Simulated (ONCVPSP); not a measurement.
# Pseudopotential generation, with input and output: Ba

System: barium (Ba, Z = 56), core [Kr] 4d10 5s2, reference valence 5p6 6s2, valence charge 8.
Method: ONCV potential, PBE, scalar-relativistic, made with ONCVPSP 4.0.1.

### Summary

- outcome: generated, with a spurious state above the valence levels
- cutoffs needed: 4.4 Ha and 5.5 Ha (the cutoffs at which the residual kinetic energy of the hardest occupied pseudo-wave falls to 1 and 0.1 mHa per electron); the channels without a valence shell are harder: d needs 10 Ha for 1 mHa
- ghost test: no bound ghost flagged; GHOST(+) flagged for s at 1.94 eV
- largest excitation error: +34 meV (all-electron minus pseudo) for 5p6 6s0, out of 4 test configurations
- clearest signs, in the scattering phases, of states that the all-electron atom lacks: s near 0.1 Ha
- range over which the phases arctan(r R′/R) at the test radius agree within 0.05 rad (a looser test near the poles than one of phase shifts): s: between about -0.8 and 0.0 Ha; p: up to about 0.2 Ha; d: up to about 0.9 Ha; f: not judged, local potential alone
- hardware: 1 CPU thread, shared host
- wall time: 4.1 s

### Remarks

The scattering phases show an s state near 0.1 Ha, 0.2 Ha above the channel's reference energy, that the all-electron atom lacks, which is too close to the valence region for the potential to be used. Warnings of the program, in the generation or the tests: wellstate: localized bound state found for n= 5 l= 2.

### Input
```
# ATOM AND REFERENCE CONFIGURATION
# atsym  z   nc   nv     iexc    psfile
  Ba 56.00   10    2        4      upf
#
#   n    l    f
    1    0    2.00
    2    0    2.00
    2    1    6.00
    3    0    2.00
    3    1    6.00
    3    2   10.00
    4    0    2.00
    4    1    6.00
    4    2   10.00
    5    0    2.00
    5    1    6.00
    6    0    2.00
#
# PSEUDOPOTENTIAL AND OPTIMIZATION
# lmax
    2
#
#   l,   rc,      ep,       ncon, nbas, qcut
    0    3.25    0.00    3    7    2.40
    1    2.90    0.00    4    8    4.60
    2    3.35    0.10    5    8    2.40
#
# LOCAL POTENTIAL
# lloc, lpopt,  rc(5),   dvloc0
    4    5    2.15    3.00
#
# VANDERBILT-KLEINMAN-BYLANDER PROJECTORs
# l, nproj, debl
    0    2    1.00
    1    1    3.70
    2    2    2.80
#
# MODEL CORE CHARGE
# icmod, fcfact, rcfact
    0    0.00    0.00
#
# LOG DERIVATIVE ANALYSIS
# epsh1, epsh2, depsh
   -2.00    5.00    0.02
#
# OUTPUT GRID
# rlmax, drl
    6.00    0.01
#
# TEST CONFIGURATIONS
# ncnf
    4
# nvcnf
#   n    l    f
    2
    5    1    6.00
    6    0    1.00
#
    2
    5    1    6.00
    6    0    0.00
#
    2
    5    1    6.00
    6    0    1.50
#
    3
    5    1    6.00
    6    0    1.50
    5    2    0.50
#
```

Launched with:
```bash
oncvpsp.x < Ba.dat > Ba.out
```

### Log (extracts)
```
ONCVPSP  (Optimized Norm-Conservinng Vanderbilt PSeudopotential)
scalar-relativistic version 4.0.1

#   n    l    f        energy (Ha)
    1    0    2.00    -1.3692926E+03
    2    0    2.00    -2.1642985E+02
    2    1    6.00    -1.9406844E+02
    3    0    2.00    -4.5685312E+01
    3    1    6.00    -3.8517490E+01
    3    2   10.00    -2.8110433E+01
    4    0    2.00    -8.9632007E+00
    4    1    6.00    -6.6515333E+00
    4    2   10.00    -3.2957254E+00
    5    0    2.00    -1.2375175E+00
    5    1    6.00    -6.8855370E-01
    6    0    2.00    -1.1870029E-01

Reference configufation results
  iterations    27
  all-electron total energy (Ha)   -8.13556470D+03

Begin loop to  construct optimized pseudo wave functions
and semi-local pseudopoentials for all angular momenta

   Wellstate for l =  0  n =  8
     eigenvalue =   0.8813
     asymptotic potential =   1.3813
     half-point radius =  7.3448

Calculating optimized projector #   1

 for l=   0

    Fraction of norm inside rc  0.156813
    Optimizing pswf for qcut=   2.40 a_B^-1,  ecut=   2.89 Ha
    Residual kinetic energy error=  1.22D-04 Ha

    Energy error per electron        Cutoff
         Ha          eV             Ha
         0.01000     0.27211        0.56
         0.00100     0.02721        1.08
         0.00010     0.00272        3.11
         0.00001     0.00027       14.03

Calculating optimized projector #   2

 for l=   0

    Fraction of norm inside rc  0.169834
    Optimizing pswf for qcut=   2.40 a_B^-1,  ecut=   2.89 Ha
    Residual kinetic energy error=  1.09D-04 Ha

    Energy error per electron        Cutoff
         Ha          eV             Ha
         0.01000     0.27211        1.99
         0.00100     0.02721        2.51
         0.00010     0.00272        3.10
         0.00001     0.00027       10.54

Calculating optimized projector #   1

 for l=   1

    Fraction of norm inside rc  0.916798
    Optimizing pswf for qcut=   4.59 a_B^-1,  ecut=  10.55 Ha
    Residual kinetic energy error=  3.23D-07 Ha

    Energy error per electron        Cutoff
         Ha          eV             Ha
         0.01000     0.27211        3.28
         0.00100     0.02721        4.37
         0.00010     0.00272        5.45
         0.00001     0.00027        8.06

WARNING wellstate: localized bound state found for n= 5 l= 2
WARNING this state with energy -0.07418043
WARNING will be used for the first projector

   Wellstate for l =  2  n =  9
     eigenvalue =   2.7258
     asymptotic potential =   3.2258
     half-point radius =  6.2552

Calculating optimized projector #   1

 for l=   2

    Fraction of norm inside rc  0.536148
    Optimizing pswf for qcut=   2.40 a_B^-1,  ecut=   2.87 Ha
    Residual kinetic energy error=  1.54D-02 Ha

    Energy error per electron        Cutoff
         Ha          eV             Ha
         0.01000     0.27211        3.15
         0.00100     0.02721       10.06
         0.00010     0.00272       18.01
         0.00001     0.00027       20.48

Calculating optimized projector #   2

 for l=   2

    Fraction of norm inside rc  0.162239
    Optimizing pswf for qcut=   2.40 a_B^-1,  ecut=   2.87 Ha
    Residual kinetic energy error=  8.97D-01 Ha

    Energy error per electron        Cutoff
         Ha          eV             Ha
         0.01000     0.27211        5.52
         0.00100     0.02721        7.41
         0.00010     0.00272       15.37
         0.00001     0.00027       24.81

Construct Vanderbilt / Kleinmman-Bylander projectors

B matrix Hermiticity error, ll=   0
   1   2   -2.7220E-05

  Orthonormal projector coefficients  2.0276E+00  5.8340E-01

B matrix Hermiticity error, ll=   2
   1   2   -6.1033E-05

  Orthonormal projector coefficients -3.7921E-01 -2.8441E-01

Pseudoatom total energy  -15.333019

Diagnostic tests using Vanderbilt-Kleinman-Bylander pseudopotentials
  1 or more projectors used as specified by nproj input data

   l    rcore       rmatch      e in        delta e   norm test  slope test

   0   3.2588074   3.3577519  -0.1187003  -0.0000141   0.9999279   1.0002749
run_diag: lschvkbbe ERROR   2   1   0  60  8.81299702E-01  7.43169732E-01
   0   3.2588074   3.3577519   0.8812997  -0.1381300   0.1671432   0.3594504

   1   2.9086875   2.9970016  -0.6885537  -0.0000002   0.9999989   0.9999998

   2   3.3577519   3.4597005  -0.0741804   0.0000000   1.0000231   1.0000224
   2   3.3577519   3.4597005   2.7258196   0.0000046   1.0000583   1.0000583

 Testing for bound ghosts
   n   l    E NL Schr. Eq   E Basis Diag.   E Cutoff

   1   0       -0.118714       -0.114735     24.40

   2   1       -0.688554       -0.688547     26.48

   3   2       -0.074180       -0.072883     30.51

 Testing for highly-localized positive-energy ghosts
       l    <radius>/rc     E Basis Diag.   E Cutoff

       0        0.427797        0.071241     24.40  WARNING - GHOST(+)

Test configuration 0

   n   l     f        eae           eps        diff
   1   0  2.0000-1369.29264064
   2   0  2.0000 -216.42985192
   2   1  6.0000 -194.06843521
   3   0  2.0000  -45.68531165
   3   1  6.0000  -38.51749017
   3   2 10.0000  -28.11043303
   4   0  2.0000   -8.96320065
   4   1  6.0000   -6.65153335
   4   2 10.0000   -3.29572544
   5   0  2.0000   -1.23751751
   5   1  6.0000   -0.68855370   -0.68855389   -1.90D-07
   6   0  2.0000   -0.11870029   -0.11871435   -1.41D-05

    Total energies and differences
      AE_ref= -8.13556470D+03  AE_tst= -8.13556470D+03  dif=  0.00D+00
      PS_ref= -1.53330185D+01  PS_tst= -1.53330185D+01  dif= -2.84D-14
      PSP excitation error=  2.84D-14

Test configuration 1

   n   l     f        eae           eps        diff
   1   0  2.0000-1369.50398918
   2   0  2.0000 -216.64096746
   2   1  6.0000 -194.27955283
   3   0  2.0000  -45.89629567
   3   1  6.0000  -38.72847327
   3   2 10.0000  -28.32143240
   4   0  2.0000   -9.17372085
   4   1  6.0000   -6.86197691
   4   2 10.0000   -3.50598332
   5   0  2.0000   -1.44575548
   5   1  6.0000   -0.89524465   -0.89194466    3.30D-03
   6   0  1.0000   -0.27872394   -0.27800661    7.17D-04

    Total energies and differences
      AE_ref= -8.13556470D+03  AE_tst= -8.13536764D+03  dif=  1.97D-01
      PS_ref= -1.53330185D+01  PS_tst= -1.51362117D+01  dif=  1.97D-01
      PSP excitation error=  2.52D-04

Test configuration 2

   n   l     f        eae           eps        diff
   1   0  2.0000-1369.75439333
   2   0  2.0000 -216.89093282
   2   1  6.0000 -194.52951872
   3   0  2.0000  -46.14601288
   3   1  6.0000  -38.97818831
   3   2 10.0000  -28.57117975
   4   0  2.0000   -9.42254091
   4   1  6.0000   -7.11064805
   4   2 10.0000   -3.75430092
   5   0  2.0000   -1.68980461
   5   1  6.0000   -1.13581909   -1.12981463    6.00D-03

    Total energies and differences
      AE_ref= -8.13556470D+03  AE_tst= -8.13500083D+03  dif=  5.64D-01
      PS_ref= -1.53330185D+01  PS_tst= -1.47704082D+01  dif=  5.63D-01
      PSP excitation error=  1.26D-03

Test configuration 3

   n   l     f        eae           eps        diff
   1   0  2.0000-1369.39297433
   2   0  2.0000 -216.53009471
   2   1  6.0000 -194.16867885
   3   0  2.0000  -45.78550340
   3   1  6.0000  -38.61768157
   3   2 10.0000  -28.21063070
   4   0  2.0000   -9.06321213
   4   1  6.0000   -6.75151500
   4   2 10.0000   -3.39563435
   5   0  2.0000   -1.33665232
   5   1  6.0000   -0.78710384   -0.78574107    1.36D-03
   6   0  1.5000   -0.19627931   -0.19604505    2.34D-04

    Total energies and differences
      AE_ref= -8.13556470D+03  AE_tst= -8.13548619D+03  dif=  7.85D-02
      PS_ref= -1.53330185D+01  PS_tst= -1.52545484D+01  dif=  7.85D-02
      PSP excitation error=  3.79D-05

Test configuration 4

   n   l     f        eae           eps        diff
   1   0  2.0000-1369.26775894
   2   0  2.0000 -216.40354854
   2   1  6.0000 -194.04221254
   3   0  2.0000  -45.65923281
   3   1  6.0000  -38.49141397
   3   2 10.0000  -28.08425490
   4   0  2.0000   -8.93733610
   4   1  6.0000   -6.62565088
   4   2 10.0000   -3.26971169
   5   0  2.0000   -1.21235776
   5   1  6.0000   -0.66555253   -0.66472687    8.26D-04
   6   0  1.5000   -0.10987900   -0.11010310   -2.24D-04
   5   2  0.5000   -0.06068021   -0.06063885    4.14D-05

    Total energies and differences
      AE_ref= -8.13556470D+03  AE_tst= -8.13554126D+03  dif=  2.34D-02
      PS_ref= -1.53330185D+01  PS_tst= -1.53094737D+01  dif=  2.35D-02
      PSP excitation error= -1.07D-04
```

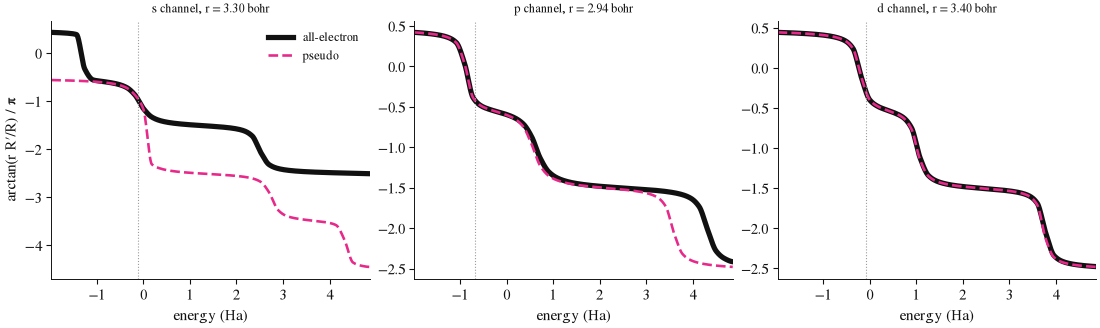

**Figure 1.** Unwrapped phase arctan(r R′/R) in units of π against energy, all-electron (solid) and pseudo (dashed); the pseudo phase is matched to the all-electron one at the reference energy. Here R(r) is the radial function. A near-vertical step is a level narrower than the spacing of the points behind the curves. The dotted line marks the reference energy of the channel. Not drawn: f: not judged.

- Range over which the phases agree within 0.05 rad: s: between about -0.8 and 0.0 Ha; p: up to about 0.2 Ha; d: up to about 0.9 Ha.
- Ghost states: Going away from the reference energies, the phases part by more than π/2 (or by a further π) in: s at about 0.1 Ha (above its reference energy, pseudo phase lower, at the flagged ghost); s at about 4.4 Ha (above its reference energy, pseudo phase lower); s at about -1.3 Ha (below its reference energy, pseudo phase lower, at the 5s core level, which only the all-electron atom has); p at about 3.6 Ha (above its reference energy, pseudo phase lower). Such a step is either a state that only one of the two atoms has or an ordinary level shifted in energy. The separate test gives: no bound ghost flagged; GHOST(+) flagged for s at 1.94 eV.

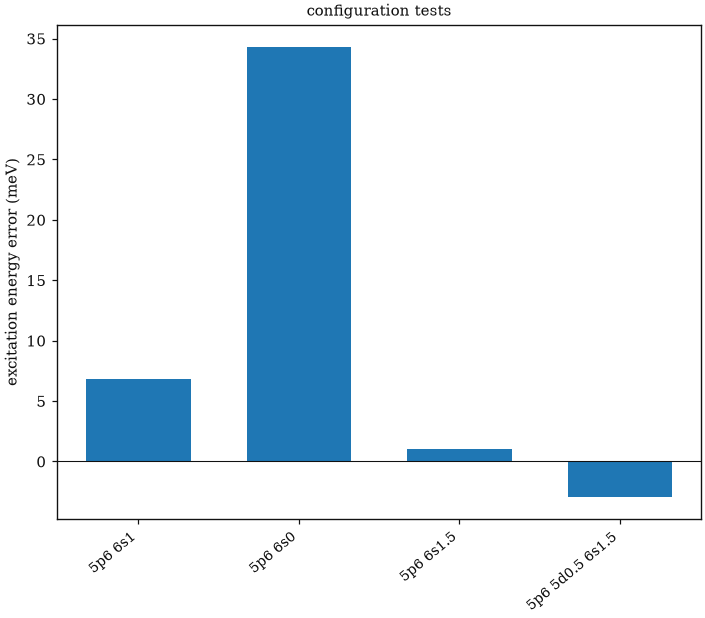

**Figure 2.** Errors, all-electron minus pseudo, of the energies of valence configurations relative to the unpolarised reference 5p6 6s2.

- Worst configuration: 5p6 6s0 (charge +2): the error is +34 meV on an all-electron energy of +15.34 eV relative to the reference, or 0.22 %.
- Errors in meV: 5p6 6s1: +6.9; 5p6 6s0: +34; 5p6 6s1.5: +1.0; 5p6 5d0.5 6s1.5: -2.9.
- Configurations within 10 meV and within 50 meV: 3 and 4 of 4.

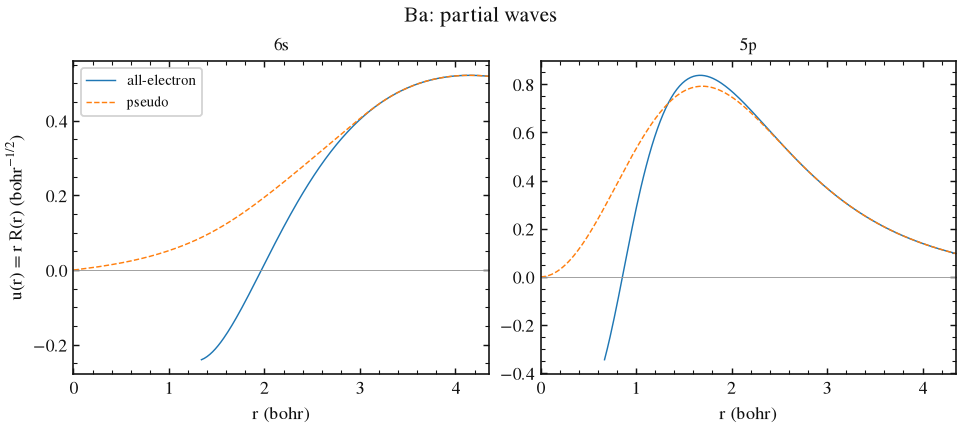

**Figure 3.** Partial waves u(r) = r R(r), all-electron (solid) and pseudo (dashed). The innermost oscillations of some all-electron curves aren't drawn. Reference configuration 5p6 6s2.

- Matching radii: 6s at 3.25 bohr; 5p at 2.90 bohr. The curves merge smoothly, so the plot gives these only roughly.
- Nodes of the pseudo-waves: 6s has no node; 5p has no node.
- Cutoffs needed: 4.4 Ha (loose) and 5.5 Ha (tight), as the cutoffs at which the residual kinetic energy of the hardest occupied pseudo-wave falls to 1 and 0.1 mHa per electron.

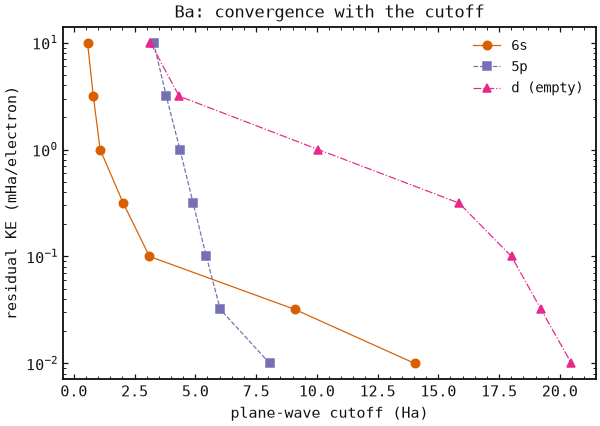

**Figure 4.** Residual kinetic energy of the pseudo-waves (the first of each channel, and further valence shells) beyond the plane-wave cutoff, as the generator prints it.

- Hardest wave at 1 mHa per electron: d (empty), with rc = 3.35 bohr and qcut = 2.4 1/bohr. The optimisation minimises, but can't always remove, the kinetic energy above qcut²/2 = 2.9 Ha, and a larger rc would as a rule soften the wave at some cost in transferability.
- Cutoffs for 1 mHa per electron: d (empty): 10 Ha; 5p: 4.4 Ha; 6s: 1.1 Ha.
- Cutoffs for the occupied states: 4.4 Ha for 1 mHa and 5.5 Ha for 0.1 mHa per electron. The first is set by 5p.
